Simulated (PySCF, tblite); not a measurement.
# C₃H₄F₂: metal-cation adducts

What do calculations give for the metal-cation adducts of C₃H₄F₂ (`C=CC(F)F`)?

Computed with tblite 0.8.0 and PySCF 2.14.0 and routines of our own; the level stands in each step. Atoms count from 0.

## 1. The starting structure

9 atoms, charge 0, multiplicity 1; geometry from: start built from the parent or by distance geometry.

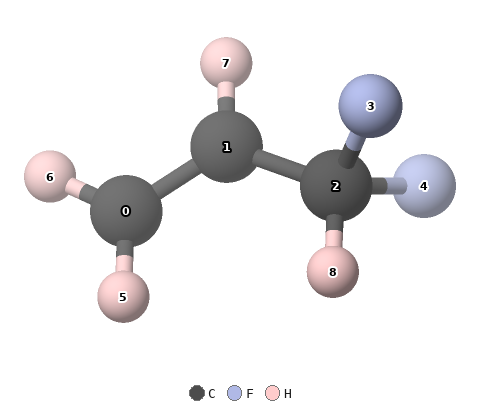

The starting geometry (carbon dark grey, fluorine light blue, hydrogen pink).

## 2. Optimising the geometry with GFN2-xTB

The job: settings as JSON, then the geometry in Å.

```
{"job": {"kind": "relax", "xc": "GFN2-xTB", "basis": "xTB"}, "charge": 0, "multiplicity": 1}
C      1.414600    -0.174700     0.277100
C      0.282700     0.369700    -0.284600
C     -1.087300    -0.114900    -0.025200
F     -1.686200    -0.446700    -1.225800
F     -1.862600     0.898000     0.490500
H      1.345300    -1.015900     0.953500
H      2.378600     0.246600     0.042200
H      0.394700     1.215900    -0.931800
H     -1.152700    -0.966000     0.653800
```

Run with:

```
> OMP_NUM_THREADS=1 python redox_run.py task.json out
```

The driver reads the jobs from task.json and runs them one after another.

Standard output:

```text
step      E/eV     max force
  0    -486.68574    3.523
  1    -486.74259    2.858
  2    -486.79970    0.329
  3    -486.80337    0.177
  4    -486.80615    0.141
  5    -486.80673    0.096
  6    -486.80771    0.066
  7    -486.80817    0.073
  8    -486.80860    0.078
  9    -486.80890    0.070
 10    -486.80930    0.063
 11    -486.80968    0.064
 12    -486.80994    0.047
 13    -486.81007    0.046
 14    -486.81018    0.043
 15    -486.81030    0.036
 16    -486.81042    0.039
 17    -486.81050    0.025
 18    -486.81055    0.025
 19    -486.81059    0.020
 20    -486.81061    0.012
 21    -486.81061    0.004
```

The steps of the relaxation:

| step | energy from step 0 (eV) | largest force (eV/Å) |
| --- | --- | --- |
| 0 | 0.0000 | 3.5225 |
| 1 | -0.0568 | 2.8580 |
| 2 | -0.1140 | 0.3291 |
| 3 | -0.1176 | 0.1769 |
| 4 | -0.1204 | 0.1410 |
| 5 | -0.1210 | 0.0957 |
| 6 | -0.1220 | 0.0657 |
| 7 | -0.1224 | 0.0725 |
| 8 | -0.1229 | 0.0781 |
| 9 | -0.1232 | 0.0702 |
| 10 | -0.1236 | 0.0628 |
| 11 | -0.1239 | 0.0640 |
| 12 | -0.1242 | 0.0465 |
| 13 | -0.1243 | 0.0461 |
| 14 | -0.1244 | 0.0426 |
| 15 | -0.1246 | 0.0365 |
| 16 | -0.1247 | 0.0389 |
| 17 | -0.1248 | 0.0245 |
| 18 | -0.1248 | 0.0252 |
| 19 | -0.1248 | 0.0196 |
| 20 | -0.1249 | 0.0117 |
| 21 | -0.1249 | 0.0041 |

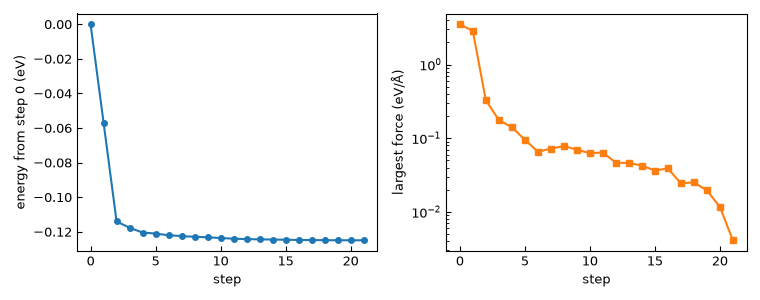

Energy and largest force along the relaxation.

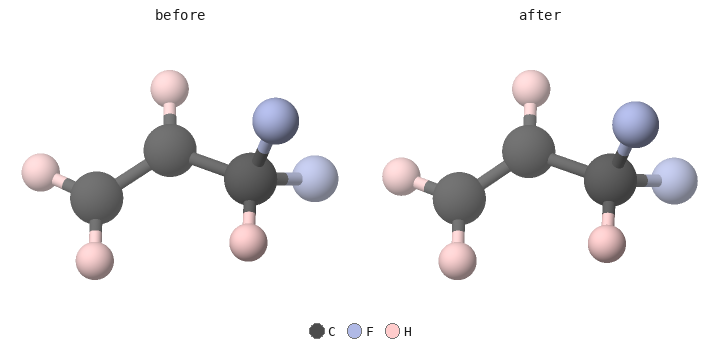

The geometry before (left) and after (right).

Distances of close pairs at the start and the end, largest changes first:

| bond | before (Å) | after (Å) | change (Å) |
| --- | --- | --- | --- |
| C0–C1 | 1.376 | 1.319 | -0.057 |
| C2–F3 | 1.382 | 1.359 | -0.023 |
| C1–C2 | 1.476 | 1.497 | +0.021 |
| C2–F4 | 1.376 | 1.360 | -0.016 |
| C2–H8 | 1.091 | 1.101 | +0.010 |
| C1–H7 | 1.071 | 1.080 | +0.009 |
| C0–H5 | 1.082 | 1.078 | -0.004 |
| C0–H6 | 1.078 | 1.076 | -0.002 |

The next job starts from the end point, and lists it.

## 3. Harmonic vibrations with GFN2-xTB

The job: settings as JSON, then the geometry in Å.

```
{"job": {"kind": "ir", "xc": "GFN2-xTB", "basis": "xTB"}, "charge": 0, "multiplicity": 1}
C      1.381172    -0.161565     0.266855
C      0.315745     0.387143    -0.282980
C     -1.075906    -0.104824    -0.032434
F     -1.678101    -0.461757    -1.197704
F     -1.848448     0.881701     0.495055
H      1.307848    -1.004640     0.934170
H      2.370765     0.212168     0.070773
H      0.377298     1.232465    -0.952633
H     -1.123250    -0.968701     0.648538
```

Standard output:

```text
mode    cm-1     km/mol
  1      55.8      1.04
  2     296.8      0.11
  3     328.6      6.83
  4     413.3     25.08
  5     566.2      8.67
  6     675.8      0.00
  7     898.2     14.05
  8     915.1      0.31
  9    1003.2    125.14
 10    1016.1    134.44
 11    1065.8    103.39
 12    1127.8     25.98
 13    1231.3      9.45
 14    1256.6     13.94
 15    1287.5     23.48
 16    1403.4      6.34
 17    1716.2      0.24
 18    2889.6     36.34
 19    3092.8      2.61
 20    3105.7     14.29
 21    3141.7     18.43
ZPE 164.410  H(298)-E 180.911  G(298)-E 89.490 kJ/mol  S 306.63 J/(mol K)
```

The strongest bands and the atoms that carry them (share of the mass-weighted mode):

| cm⁻¹ | km/mol | atoms |
| --- | --- | --- |
| 413 | 25.1 | F3 32 %, F4 32 %, C0 13 %, C1 12 % |
| 1003 | 125.1 | C2 50 %, F4 13 %, F3 13 % |
| 1016 | 134.4 | H7 36 %, H5 36 %, C2 12 % |
| 1066 | 103.4 | C2 48 %, F3 14 %, F4 14 % |
| 1128 | 26.0 | C2 32 %, C1 27 %, H7 21 % |
| 1288 | 23.5 | H8 38 %, H7 29 %, C2 16 % |
| 2890 | 36.3 | H8 93 % |
| 3142 | 18.4 | H6 71 %, H5 17 % |

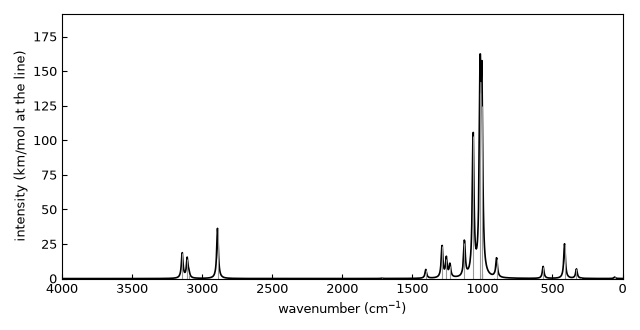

The infrared spectrum from these modes, unscaled. Lines are broadened to a width of 14 cm⁻¹ (Lorentzian).

## 4. Geometry optimisation at PBE0-D3(BJ)/def2-SVP

The job, as its differences from that of step 3:

```diff
@@ -1,2 +1,2 @@
-{"job": {"kind": "ir", "xc": "GFN2-xTB", "basis": "xTB"}, "charge": 0, "multiplicity": 1}
+{"job": {"xc": "PBE0", "basis": "def2-SVP", "d3": "d3bj", "grid": 1, "kind": "geom"}, "charge": 0, "multiplicity": 1}
 C      1.381172    -0.161565     0.266855
```

Standard output:

```text
step   0  E = -315.81510689  max force = 0.019473
step   1  E = -315.81564249  max force = 0.004907
step   2  E = -315.81587631  max force = 0.002393
step   3  E = -315.81598556  max force = 0.001128
step   4  E = -315.81603479  max force = 0.003463
step   5  E = -315.81611660  max force = 0.002527
step   6  E = -315.81616633  max force = 0.001280
step   7  E = -315.81617053  max force = 0.000371
optimisation converged
```

Wall time 18 s (1 thread of Arm Neoverse V1, shared host).

The steps of the relaxation:

| step | energy from step 0 (eV) | largest force component (eV/Å) |
| --- | --- | --- |
| 0 | 0.0000 | 1.0013 |
| 1 | -0.0146 | 0.2523 |
| 2 | -0.0209 | 0.1231 |
| 3 | -0.0239 | 0.0580 |
| 4 | -0.0252 | 0.1781 |
| 5 | -0.0275 | 0.1299 |
| 6 | -0.0288 | 0.0658 |
| 7 | -0.0289 | 0.0191 |

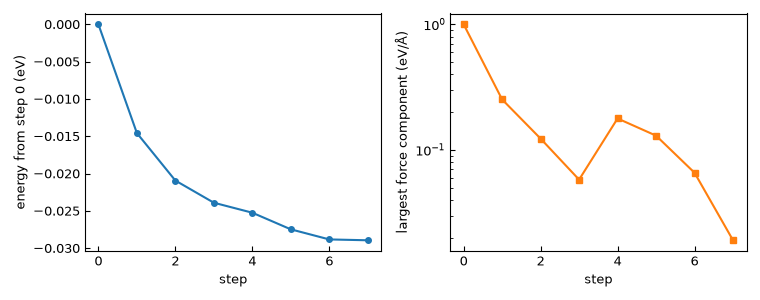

Energy and largest force along the relaxation.

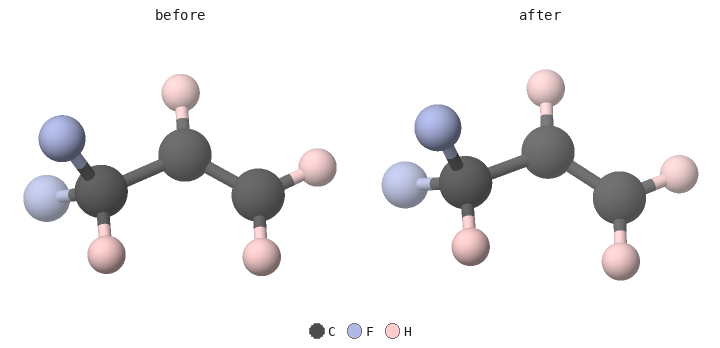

The geometry before (left) and after (right).

Close pairs (by a distance rule), those that changed most:

| bond | before (Å) | after (Å) | change (Å) |
| --- | --- | --- | --- |
| C0–H5 | 1.078 | 1.095 | +0.017 |
| C0–H6 | 1.076 | 1.093 | +0.017 |
| C1–H7 | 1.080 | 1.096 | +0.015 |
| C0–C1 | 1.319 | 1.330 | +0.012 |
| C1–C2 | 1.497 | 1.490 | -0.007 |
| C2–F4 | 1.360 | 1.353 | -0.006 |
| C2–F3 | 1.359 | 1.354 | -0.005 |
| C2–H8 | 1.101 | 1.105 | +0.004 |

The next job starts from the end point, and lists it.

| at the end point | value |
| --- | --- |
| point group (found at 0.08 Å tolerance) | Cs |
| rotational constants (GHz, main isotopes) | 9.213, 3.724, 2.959 |
| dipole moment (D) | 2.19 |

## 5. Single point (C3H4F2): wB97X-D3(BJ)/def2-TZVP

Geometry: PBE0-D3(BJ)/def2-SVP.

The job: settings as JSON, then the geometry in Å.

```
{"job": {"kind": "sp", "xc": "wB97X", "basis": "def2-TZVP", "d3": "d3bj", "grid": 2}, "charge": 0, "multiplicity": 1}
C      1.375028    -0.297559     0.139221
C      0.310043     0.368559    -0.298916
C     -1.086939    -0.003961     0.060477
F     -1.799704    -0.272293    -1.059257
F     -1.698918     1.031999     0.679573
H      1.269286    -1.167928     0.795236
H      2.390728    -0.003941    -0.136489
H      0.401283     1.240880    -0.955452
H     -1.135199    -0.885791     0.724247
```

Standard output:

```text
coarse grid: 7912 points
cycle   1  E = -316.4873444781  dE =  6.978e-01  |g| = 7.557e-01  |ddm| = 2.157e+00
cycle   2  E = -316.4902850437  dE = -2.941e-03  |g| = 8.354e-01  |ddm| = 6.944e-01
cycle   3  E = -316.5879697348  dE = -9.768e-02  |g| = 4.754e-02  |ddm| = 3.264e-01
cycle   4  E = -316.5883985324  dE = -4.288e-04  |g| = 2.039e-02  |ddm| = 4.706e-02
cycle   5  E = -316.5884921900  dE = -9.366e-05  |g| = 4.364e-03  |ddm| = 1.910e-02
cycle   6  E = -316.5884970180  dE = -4.828e-06  |g| = 1.322e-03  |ddm| = 5.057e-03
final grid: 78320 points
cycle   7  E = -316.5873021160  dE = -5.605e-05  |g| = 5.937e-03  |ddm| = 2.568e-02
cycle   8  E = -316.5873030032  dE = -8.872e-07  |g| = 5.329e-03  |ddm| = 5.871e-03
cycle   9  E = -316.5873065593  dE = -3.556e-06  |g| = 5.131e-04  |ddm| = 2.391e-03
cycle  10  E = -316.5873065996  dE = -4.031e-08  |g| = 1.573e-04  |ddm| = 3.511e-04
cycle  11  E = -316.5873066052  dE = -5.598e-09  |g| = 3.247e-05  |ddm| = 1.448e-04
converged SCF energy = -316.5873066052
```

It took 7.6 s on 1 thread of Arm Neoverse V1, shared host; peak memory 0.75 GiB.

## 6. Relaxing the molecule with GFN2-xTB

This step treats C₃H₄F₂Ga+, `C=CC(F)F.[Ga+]`.

The job: settings as JSON, then the geometry in Å.

```
{"job": {"kind": "relax", "xc": "GFN2-xTB", "basis": "xTB"}, "charge": 1, "multiplicity": 1}
C      1.391300    -0.303700     0.133900
C      0.299300     0.377200    -0.321900
C     -1.069500    -0.011600     0.063700
F     -1.802200    -0.257700    -1.079900
F     -1.702100     1.028200     0.690900
H      1.258300    -1.169700     0.786500
H      2.391200     0.001900    -0.147500
H      0.412700     1.249900    -0.950400
H     -1.126200    -0.892600     0.723000
Ga     1.534700     0.785700     1.872100
```

Standard output:

```text
step      E/eV     max force
  0    -507.48561    3.652
  1    -507.75551    2.970
  2    -508.06304    1.941
  3    -508.38746    1.298
  4    -508.58352    0.549
  5    -508.62378    0.493
  6    -508.64784    0.346
  7    -508.66088    0.347
  8    -508.67476    0.362
  9    -508.68852    0.350
 10    -508.70349    0.452
 11    -508.72136    0.581
 12    -508.76694    0.796
 13    -508.83937    1.078
 14    -508.90164    1.362
 15    -509.05282    1.048
 16    -509.20318    0.919
 17    -509.26079    0.558
 18    -509.30150    0.519
 19    -509.32046    0.353
 20    -509.33483    0.232
 21    -509.34526    0.237
 22    -509.35575    0.321
 23    -509.36815    0.599
 24    -509.38044    0.469
 25    -509.39808    0.351
 26    -509.41171    0.386
 27    -509.40009    1.223
 28    -509.43018    0.248
 29    -509.43700    0.198
 30    -509.44959    0.310
 31    -509.45506    0.241
 32    -509.46178    0.248
 33    -509.46940    0.308
 34    -509.48148    0.441
 35    -509.49932    0.813
 36    -509.51955    1.240
 37    -509.55362    1.578
 38    -509.61092    1.690
 39    -509.68137    1.162
 40    -509.72309    1.000
 41    -509.77102    0.882
 42    -509.80335    0.592
 43    -509.83447    0.573
 44    -509.84610    0.294
 45    -509.85423    0.268
 46    -509.86305    0.271
 47    -509.87199    0.290
 48    -509.88066    0.227
 49    -509.88666    0.204
 50    -509.88994    0.137
 51    -509.89198    0.124
 52    -509.89339    0.098
 53    -509.89429    0.071
 54    -509.89491    0.065
 55    -509.89539    0.062
 56    -509.89587    0.063
 57    -509.89638    0.062
 58    -509.89686    0.060
 59    -509.89720    0.040
 60    -509.89741    0.034
 61    -509.89755    0.041
 62    -509.89774    0.044
 63    -509.89798    0.049
 64    -509.89823    0.050
 65    -509.89841    0.040
 66    -509.89850    0.024
 67    -509.89856    0.021
 68    -509.89861    0.023
 69    -509.89867    0.028
 70    -509.89873    0.033
 71    -509.89884    0.045
 72    -509.89907    0.062
 73    -509.89958    0.103
 74    -509.90062    0.170
 75    -509.90227    0.227
 76    -509.90479    0.214
 77    -509.91023    0.178
 78    -509.91347    0.201
 79    -509.91174    0.415
 80    -509.91821    0.300
 81    -509.92004    0.092
 82    -509.92164    0.085
 83    -509.92361    0.223
 84    -509.92499    0.088
 85    -509.92596    0.087
 86    -509.92565    0.318
 87    -509.92882    0.068
 88    -509.93012    0.063
 89    -509.92652    0.407
 90    -509.93178    0.069
 91    -509.93279    0.082
 92    -509.92977    0.407
 93    -509.93462    0.090
 94    -509.93569    0.099
 95    -509.93185    0.430
 96    -509.93759    0.093
 97    -509.93862    0.087
 98    -509.93539    0.349
 99    -509.94041    0.059
100    -509.94110    0.052
101    -509.94166    0.108
102    -509.94200    0.045
103    -509.94210    0.020
104    -509.94220    0.022
105    -509.94224    0.026
106    -509.94232    0.039
107    -509.94249    0.053
108    -509.94260    0.039
109    -509.94277    0.029
110    -509.94299    0.053
111    -509.94328    0.041
112    -509.94376    0.059
113    -509.94449    0.086
114    -509.94564    0.146
115    -509.94470    0.264
116    -509.94670    0.159
117    -509.94706    0.073
118    -509.94794    0.045
119    -509.94825    0.061
120    -509.94839    0.047
121    -509.94851    0.028
122    -509.94858    0.030
123    -509.94864    0.019
124    -509.94871    0.027
125    -509.94880    0.037
126    -509.94889    0.037
127    -509.94899    0.026
128    -509.94905    0.034
129    -509.94911    0.041
130    -509.94915    0.028
131    -509.94918    0.018
132    -509.94919    0.007
```

Step by step: (not every step is listed)

| step | energy from step 0 (eV) | largest force (eV/Å) |
| --- | --- | --- |
| 0 | 0.0000 | 3.6516 |
| 1 | -0.2699 | 2.9696 |
| 2 | -0.5774 | 1.9413 |
| 3 | -0.9018 | 1.2979 |
| 4 | -1.0979 | 0.5493 |
| 5 | -1.1382 | 0.4930 |
| 6 | -1.1622 | 0.3458 |
| 7 | -1.1753 | 0.3473 |
| 8 | -1.1891 | 0.3619 |
| 19 | -1.8349 | 0.3531 |
| 30 | -1.9640 | 0.3097 |
| 41 | -2.2854 | 0.8818 |
| 52 | -2.4078 | 0.0976 |
| 63 | -2.4124 | 0.0487 |
| 74 | -2.4150 | 0.1696 |
| 85 | -2.4403 | 0.0873 |
| 96 | -2.4520 | 0.0926 |
| 107 | -2.4569 | 0.0530 |
| 118 | -2.4623 | 0.0453 |
| 127 | -2.4634 | 0.0262 |
| 128 | -2.4634 | 0.0341 |
| 129 | -2.4635 | 0.0412 |
| 130 | -2.4635 | 0.0283 |
| 131 | -2.4636 | 0.0183 |
| 132 | -2.4636 | 0.0073 |

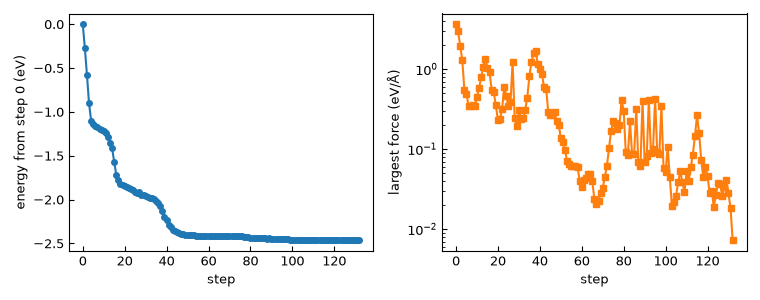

Energy and largest force along the relaxation.

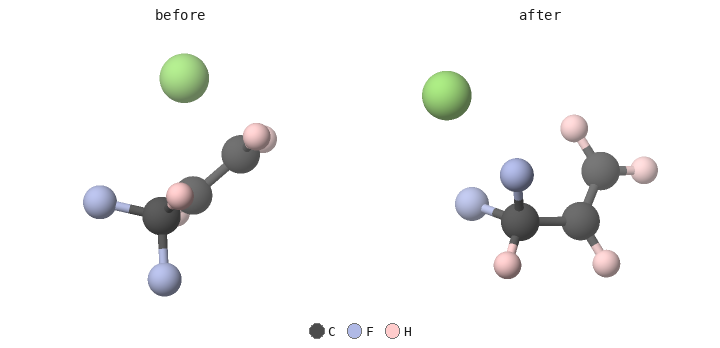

The geometry before (left) and after (right).

Close pairs (by a distance rule), those that changed most:

| bond | before (Å) | after (Å) | change (Å) |
| --- | --- | --- | --- |
| C0–Ga9 | 2.056 | 3.920 | +1.864 |
| C0–C1 | 1.365 | 1.322 | -0.043 |
| C2–F4 | 1.369 | 1.394 | +0.025 |
| C1–C2 | 1.474 | 1.493 | +0.019 |
| C2–F3 | 1.380 | 1.394 | +0.014 |
| C0–H6 | 1.083 | 1.076 | -0.007 |
| C2–H8 | 1.102 | 1.096 | -0.006 |
| C0–H5 | 1.092 | 1.087 | -0.005 |

The next job starts from the end point, and lists it.

(Part 1 of 4 ends here.)
